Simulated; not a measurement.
**Field-gradient calculation, with input and output: MgCl$_{2}$O$_{8}$ (part 2 of 2)**

The same run, continued: MgCl$_{2}$O$_{8}$ (P2₁/c, 22 atoms in the cell); DFT, r2SCAN, plane-wave PAW, default files, scalar-relativistic, no spin polarisation; cutoff 500 eV, 6×3×4 k-mesh, Fermi–Dirac smearing of 0.02 eV. It belongs to a series of runs on one base structure; here: functional r2SCAN at the relaxed positions.

Geometry of the input (Å; fractional positions):
```
4.8571  0.0000  0.0000
0.0000  8.4172  0.0000
-3.7893  0.0000  6.9011
Mg 0.0000  0.0000  0.0000
Mg 0.0000  0.5000  0.5000
Cl 0.3088  0.3310  0.2478
Cl 0.6912  0.8310  0.2522
Cl 0.6912  0.6690  0.7522
Cl 0.3088  0.1690  0.7478
O  0.2793  0.1594  0.2135
O  0.7207  0.6594  0.2865
O  0.7207  0.8406  0.7865
O  0.2793  0.3406  0.7135
O  0.0543  0.3810  0.2862
O  0.9457  0.8810  0.2138
O  0.9457  0.6190  0.7138
O  0.0543  0.1190  0.7862
O  0.6095  0.3559  0.4267
O  0.3905  0.8559  0.0733
O  0.3905  0.6441  0.5733
O  0.6095  0.1441  0.9267
O  0.2967  0.4144  0.0870
O  0.7033  0.9144  0.4130
O  0.7033  0.5856  0.9130
O  0.2967  0.0856  0.5870
```

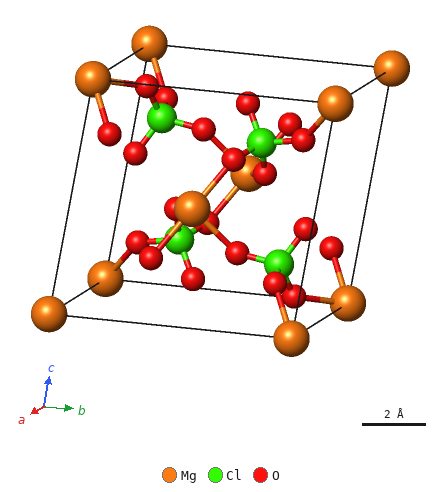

Fig. 1: The input geometry (ball-and-stick view of the cell of the calculation, seen slightly off an axis).

## Output, continued
```
  k-point 1: bands = ["-73.9350", "-73.9350", "-39.0524", "-39.0524", "-39.0443", "-39.0443", "-39.0356", "-39.0356", "-25.4027", "-25.3534", "-25.3475", "-25.3347", "-19.2522", "-19.2049", "-19.1937", "-19.1670", "-19.0611", "-18.9541", "-18.9239", "-18.8896", "-18.8576", "-18.8459", "-18.8317", "-18.8236", "-9.4665", "-8.9755", "-8.7269", "-8.6461", "-6.3344", "-6.2359", "-6.0396", "-5.9783", "-5.9410", "-5.9230", "-5.8593", "-5.7225", "-5.4292", "-5.2144", "-5.1959", "-5.1186", "-2.0308", "-1.9422", "-1.7761", "-1.6885", "-1.6482", "-1.4675", "-1.4062", "-1.3175", "-1.2475", "-1.2001", "-1.0900", "-0.9414", "-0.8405", "-0.8036", "-0.7070", "-0.6366", "-0.5413", "-0.4291", "-0.3477", "-0.2831", "0.9016", "1.0212", "1.0427", "1.0627", "1.1530", "1.1951", "1.2494", "1.3432", "1.4649", "1.6080", "1.6100", "1.6953", "8.2611", "9.0935", "9.4091", "9.4520", "9.5894", "9.6689", "9.7768", "9.9150", "10.0125", "10.0984", "10.2571", "10.3162", "10.5507", "10.6917", "10.7227", "10.7793", "11.9176", "12.3149", "12.8938", "13.4912", "13.8700", "14.7687"]
  k-point 2: bands = ["-73.9350", "-73.9350", "-39.0524", "-39.0524", "-39.0443", "-39.0443", "-39.0356", "-39.0356", "-25.3753", "-25.3753", "-25.3440", "-25.3440", "-19.2297", "-19.2297", "-19.1861", "-19.1861", "-18.9993", "-18.9993", "-18.9078", "-18.9078", "-18.8436", "-18.8436", "-18.8361", "-18.8361", "-9.2337", "-9.2337", "-8.6863", "-8.6863", "-6.2892", "-6.2892", "-6.0169", "-6.0169", "-5.9305", "-5.9305", "-5.7849", "-5.7849", "-5.3037", "-5.3037", "-5.1605", "-5.1605", "-2.0008", "-2.0008", "-1.6639", "-1.6639", "-1.5849", "-1.5849", "-1.3736", "-1.3736", "-1.1153", "-1.1153", "-1.0143", "-1.0143", "-0.8157", "-0.8157", "-0.6667", "-0.6667", "-0.6120", "-0.6120", "-0.3454", "-0.3454", "0.9517", "0.9517", "1.1039", "1.1039", "1.1910", "1.1910", "1.2195", "1.2195", "1.5508", "1.5508", "1.6481", "1.6481", "8.7129", "8.7129", "9.4875", "9.4875", "9.6611", "9.6611", "9.8350", "9.8350", "10.0626", "10.0626", "10.2952", "10.2952", "10.6468", "10.6468", "10.7675", "10.7675", "11.9422", "11.9422", "13.2533", "13.2533", "14.1412", "14.1412"]
  k-point 27: bands = ["-73.9350", "-73.9350", "-39.0524", "-39.0524", "-39.0444", "-39.0444", "-39.0356", "-39.0356", "-25.3571", "-25.3571", "-25.3359", "-25.3359", "-19.2221", "-19.2221", "-19.1900", "-19.1900", "-19.0010", "-19.0010", "-18.9520", "-18.9520", "-18.9063", "-18.9063", "-18.8614", "-18.8614", "-8.8017", "-8.8017", "-8.6289", "-8.6289", "-6.4753", "-6.4753", "-6.0229", "-6.0229", "-5.8869", "-5.8869", "-5.7169", "-5.7169", "-5.2677", "-5.2677", "-5.1128", "-5.1128", "-1.9240", "-1.9240", "-1.7796", "-1.7796", "-1.5492", "-1.5492", "-1.3863", "-1.3863", "-1.3120", "-1.3120", "-1.2051", "-1.2051", "-1.0491", "-1.0491", "-0.8134", "-0.8134", "-0.6880", "-0.6880", "-0.4560", "-0.4560", "1.0230", "1.0230", "1.1829", "1.1829", "1.2474", "1.2474", "1.4262", "1.4262", "1.4735", "1.4735", "1.5777", "1.5777", "9.2668", "9.2668", "9.3916", "9.3916", "9.6764", "9.6764", "9.9228", "9.9228", "10.1036", "10.1036", "10.2644", "10.2644", "10.4303", "10.4303", "10.7048", "10.7048", "12.6919", "12.6919", "13.3519", "13.3519", "14.0935", "14.0935"]
--- Löwdin populations: 22 sites ---
  site symbol       q [e]
     0     Mg      8.3664
     1     Mg      8.3664
     2     Cl      4.2740
     3     Cl      4.2740
     4     Cl      4.2740
     5     Cl      4.2740
     6      O      6.7399
     7      O      6.7399
     8      O      6.7399
     9      O      6.7399
    10      O      6.7433
    11      O      6.7433
    12      O      6.7433
    13      O      6.7433
    14      O      6.7566
    15      O      6.7566
    16      O      6.7566
    17      O      6.7566
    18      O      6.5840
    19      O      6.5840
    20      O      6.5840
    21      O      6.5840
  spilling = 0.019968 (of n_electrons = 144.000000)
```

## File populations.tsv
```
# site	symbol	l	j	q
# orbitals = lowdin
# n_electrons = 144.000000
# spilling = 0.019968
0	Mg	0_2S	-	1.998627
0	Mg	0_3S	-	0.368203
0	Mg	1_2P	-	5.999597
1	Mg	0_2S	-	1.998627
1	Mg	0_3S	-	0.368203
1	Mg	1_2P	-	5.999597
2	Cl	0_3S	-	1.236261
2	Cl	1_3P	-	3.037772
3	Cl	0_3S	-	1.236261
3	Cl	1_3P	-	3.037772
4	Cl	0_3S	-	1.236261
4	Cl	1_3P	-	3.037772
5	Cl	0_3S	-	1.236261
5	Cl	1_3P	-	3.037772
6	O	0_2S	-	1.811997
6	O	1_2P	-	4.927899
7	O	0_2S	-	1.811997
7	O	1_2P	-	4.927899
8	O	0_2S	-	1.811997
8	O	1_2P	-	4.927899
9	O	0_2S	-	1.811997
9	O	1_2P	-	4.927899
10	O	0_2S	-	1.815294
10	O	1_2P	-	4.928053
11	O	0_2S	-	1.815294
11	O	1_2P	-	4.928053
12	O	0_2S	-	1.815294
12	O	1_2P	-	4.928053
13	O	0_2S	-	1.815294
13	O	1_2P	-	4.928053
14	O	0_2S	-	1.819273
14	O	1_2P	-	4.937342
15	O	0_2S	-	1.819273
15	O	1_2P	-	4.937342
16	O	0_2S	-	1.819273
16	O	1_2P	-	4.937342
17	O	0_2S	-	1.819273
17	O	1_2P	-	4.937342
18	O	0_2S	-	1.838625
18	O	1_2P	-	4.745419
19	O	0_2S	-	1.838625
19	O	1_2P	-	4.745419
20	O	0_2S	-	1.838625
20	O	1_2P	-	4.745419
21	O	0_2S	-	1.838625
21	O	1_2P	-	4.745419
```

## File rho_z.tsv
```
# z_ang	rho[e/angstrom^3]
# format = dft-planar-average/11
# lattice	4.857050000	0.000000000	0.000000000
# lattice	0.000000000	8.417190000	0.000000000
# lattice	-3.789286755	0.000000000	6.901129788
# sites	22
# site	12	0.000000000	0.000000000	0.000000000
# site	12	-1.894643378	4.208595000	3.450564894
# site	17	0.560948024	2.785898077	1.710086420
# site	17	2.401458598	6.994493077	1.740478474
# site	17	0.506815220	5.631291923	5.191043368
# site	17	-1.333695353	1.422696923	5.160651314
# site	8	0.547683301	1.341355967	1.473151882
# site	8	2.414723321	5.549950967	1.977413012
# site	8	0.520079943	7.075834033	5.427977906
# site	8	-1.346960076	2.867239033	4.923716776
# site	8	-0.820655877	3.206550222	1.974806966
# site	8	3.783062499	7.415145222	1.475757928
# site	8	1.888419121	5.210639778	4.926322822
# site	8	-2.715299254	1.002044778	5.425371860
# site	8	1.343474443	2.996079043	2.944703074
# site	8	1.618932179	7.204674043	0.505861820
# site	8	-0.275711198	5.421110957	3.956426714
# site	8	-0.551168935	1.212515957	6.395267968
# site	8	1.111535210	3.487903871	0.600220797
# site	8	1.850871412	7.696498871	2.850344097
# site	8	-0.043771966	4.929286129	6.300908991
# site	8	-0.783108167	0.720691129	4.050785690
0.000000	5.386864e-1
0.131217	5.247674e-1
0.262434	4.914723e-1
0.393650	4.574268e-1
0.524867	4.345446e-1
0.656084	4.198869e-1
0.787301	4.062158e-1
0.918518	3.951200e-1
1.049735	3.992097e-1
1.180951	4.313873e-1
1.312168	4.906369e-1
1.443385	5.599959e-1
1.574602	6.226667e-1
1.705819	6.747443e-1
1.837036	7.138396e-1
1.968252	7.292007e-1
2.099469	7.138396e-1
2.230686	6.747443e-1
2.361903	6.226667e-1
2.493120	5.599959e-1
2.624337	4.906369e-1
2.755553	4.313873e-1
2.886770	3.992097e-1
3.017987	3.951200e-1
3.149204	4.062158e-1
3.280421	4.198869e-1
3.411638	4.345446e-1
3.542854	4.574268e-1
3.674071	4.914723e-1
3.805288	5.247674e-1
3.936505	5.386864e-1
4.067722	5.247674e-1
4.198939	4.914723e-1
4.330155	4.574268e-1
4.461372	4.345446e-1
4.592589	4.198869e-1
4.723806	4.062158e-1
4.855023	3.951200e-1
4.986240	3.992097e-1
5.117456	4.313873e-1
5.248673	4.906369e-1
5.379890	5.599959e-1
5.511107	6.226667e-1
5.642324	6.747443e-1
5.773541	7.138396e-1
5.904757	7.292007e-1
6.035974	7.138396e-1
6.167191	6.747443e-1
6.298408	6.226667e-1
6.429625	5.599959e-1
6.560842	4.906369e-1
6.692058	4.313873e-1
6.823275	3.992097e-1
6.954492	3.951200e-1
7.085709	4.062158e-1
7.216926	4.198869e-1
7.348143	4.345446e-1
7.479359	4.574268e-1
7.610576	4.914723e-1
7.741793	5.247674e-1
```

## File v_z.tsv
```
# z_ang	v_es[eV]	v_tot[eV]
# format = dft-planar-average/11
# xc	r2scan
# density_cutoff_ev	2000
# datasets	Mg=:simpson_from_first_knot:soft:shift=0	Cl=:simpson_from_first_knot:soft:shift=0	O=:simpson_from_first_knot:soft:shift=0
# lattice	4.857050000	0.000000000	0.000000000
# lattice	0.000000000	8.417190000	0.000000000
# lattice	-3.789286755	0.000000000	6.901129788
# sites	22
# site	12	0.000000000	0.000000000	0.000000000
# site	12	-1.894643378	4.208595000	3.450564894
# site	17	0.560948024	2.785898077	1.710086420
# site	17	2.401458598	6.994493077	1.740478474
# site	17	0.506815220	5.631291923	5.191043368
# site	17	-1.333695353	1.422696923	5.160651314
# site	8	0.547683301	1.341355967	1.473151882
# site	8	2.414723321	5.549950967	1.977413012
# site	8	0.520079943	7.075834033	5.427977906
# site	8	-1.346960076	2.867239033	4.923716776
# site	8	-0.820655877	3.206550222	1.974806966
# site	8	3.783062499	7.415145222	1.475757928
# site	8	1.888419121	5.210639778	4.926322822
# site	8	-2.715299254	1.002044778	5.425371860
# site	8	1.343474443	2.996079043	2.944703074
# site	8	1.618932179	7.204674043	0.505861820
# site	8	-0.275711198	5.421110957	3.956426714
# site	8	-0.551168935	1.212515957	6.395267968
# site	8	1.111535210	3.487903871	0.600220797
# site	8	1.850871412	7.696498871	2.850344097
# site	8	-0.043771966	4.929286129	6.300908991
# site	8	-0.783108167	0.720691129	4.050785690
0.000000	4.182374e0	-4.269683e0
0.131217	4.171596e0	-4.268131e0
0.262434	4.101711e0	-4.277493e0
0.393650	4.041067e0	-4.272314e0
0.524867	4.094886e0	-4.207531e0
0.656084	4.214825e0	-4.140722e0
0.787301	4.362769e0	-4.171340e0
0.918518	4.328014e0	-4.527290e0
1.049735	3.867292e0	-5.394186e0
1.180951	3.083899e0	-6.614130e0
1.312168	2.144872e0	-7.985304e0
1.443385	9.928997e-1	-9.532721e0
1.574602	-4.421123e-1	-1.131221e1
1.705819	-1.738352e0	-1.293524e1
1.837036	-2.544220e0	-1.400710e1
1.968252	-2.812025e0	-1.437582e1
2.099469	-2.544220e0	-1.400710e1
2.230686	-1.738352e0	-1.293524e1
2.361903	-4.421123e-1	-1.131221e1
2.493120	9.928997e-1	-9.532721e0
2.624337	2.144872e0	-7.985304e0
2.755553	3.083899e0	-6.614130e0
2.886770	3.867292e0	-5.394186e0
3.017987	4.328014e0	-4.527290e0
3.149204	4.362769e0	-4.171340e0
3.280421	4.214825e0	-4.140722e0
3.411638	4.094886e0	-4.207531e0
3.542854	4.041067e0	-4.272314e0
3.674071	4.101711e0	-4.277493e0
3.805288	4.171596e0	-4.268131e0
3.936505	4.182374e0	-4.269683e0
4.067722	4.171596e0	-4.268131e0
4.198939	4.101711e0	-4.277493e0
4.330155	4.041067e0	-4.272314e0
4.461372	4.094886e0	-4.207531e0
4.592589	4.214825e0	-4.140722e0
4.723806	4.362769e0	-4.171340e0
4.855023	4.328014e0	-4.527290e0
4.986240	3.867292e0	-5.394186e0
5.117456	3.083899e0	-6.614130e0
5.248673	2.144872e0	-7.985304e0
5.379890	9.928997e-1	-9.532721e0
5.511107	-4.421123e-1	-1.131221e1
5.642324	-1.738352e0	-1.293524e1
5.773541	-2.544220e0	-1.400710e1
5.904757	-2.812025e0	-1.437582e1
6.035974	-2.544220e0	-1.400710e1
6.167191	-1.738352e0	-1.293524e1
6.298408	-4.421123e-1	-1.131221e1
6.429625	9.928997e-1	-9.532721e0
6.560842	2.144872e0	-7.985304e0
6.692058	3.083899e0	-6.614130e0
6.823275	3.867292e0	-5.394186e0
6.954492	4.328014e0	-4.527290e0
7.085709	4.362769e0	-4.171340e0
7.216926	4.214825e0	-4.140722e0
7.348143	4.094886e0	-4.207531e0
7.479359	4.041067e0	-4.272314e0
7.610576	4.101711e0	-4.277493e0
7.741793	4.171596e0	-4.268131e0
```

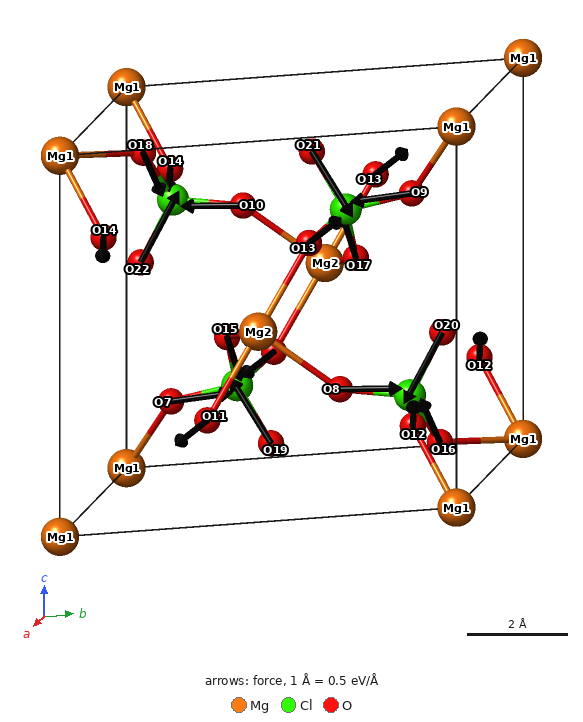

Fig. 2: Forces on the atoms as black arrows (ball-and-stick view of the cell of the calculation, seen at an oblique angle; atoms are numbered from 1 in the order of the input); the smallest are left out. The largest act on O19, O20, O21, O22 (0.82 eV/Å); O7, O8, O9, O10, O11, O12 and 2 more (0.67 eV/Å); O15, O16, O17, O18 (0.64 eV/Å). The geometry is not a stationary point of this energy.

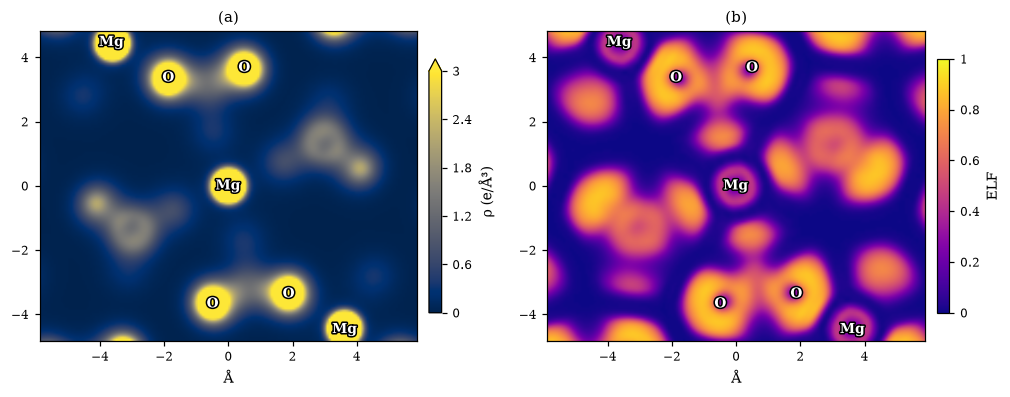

Fig. 3: (a) valence pseudo-density; (b) ELF on the (111) plane of the conventional cell. Atoms in the plane: Mg and O. Away from the nuclei the density in this plane falls to 0.003 e/Å³ at its lowest. In a PAW calculation such maps are meaningful between the atoms, not at the nuclei.

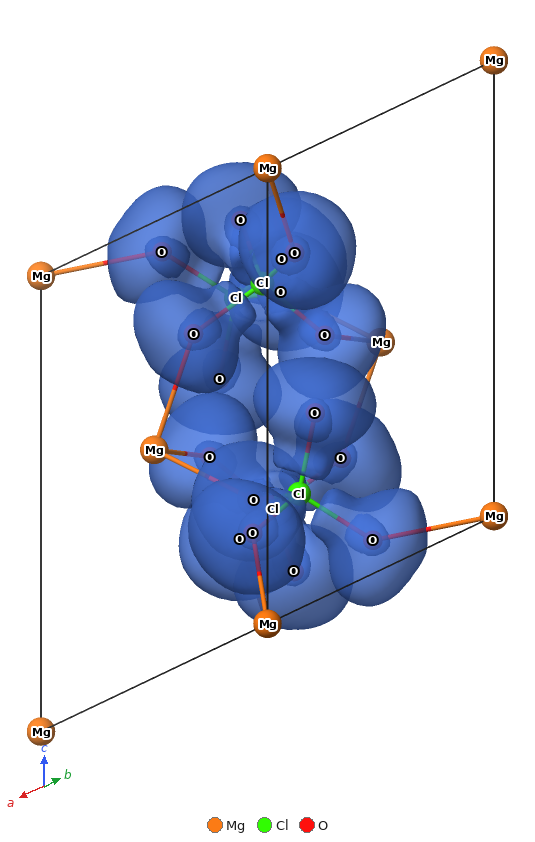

Fig. 4: Isosurface of the ELF at 0.65 (blue), seen along [110]. Core shells and regions of very low density are left out. Sticks mark near contacts. The outline is the cell set on symmetry axes.

## Results in brief

| quantity | value |
| --- | --- |
| outcome | converged |
| space group (tolerance 0.01 Å) | P2₁/c (14) |
| electrons treated | 144 |
| free energy | −17254.1248 eV |
| Fermi energy | 4.913 eV |
| gap on the k-point mesh | 6.29 eV |
| pressure | −2.83 GPa |
| field gradient V_zz (10²¹ V/m²) | Mg −0.21, Mg −0.21, Cl −2.27, Cl −2.27, Cl −2.27, Cl −2.27, O 20.71, O 20.71 (the first 8 of 22 sites) |
| largest force (length of the vector) | 0.823 eV/Å |
| wall time | 1.9 min (CPU time 3.7 min) |
| peak memory | 1.6 GiB |

Hardware used: 2 threads of Intel Xeon at 2.5 GHz (Skylake/Cascade Lake). The host was shared, and the program was a development build.
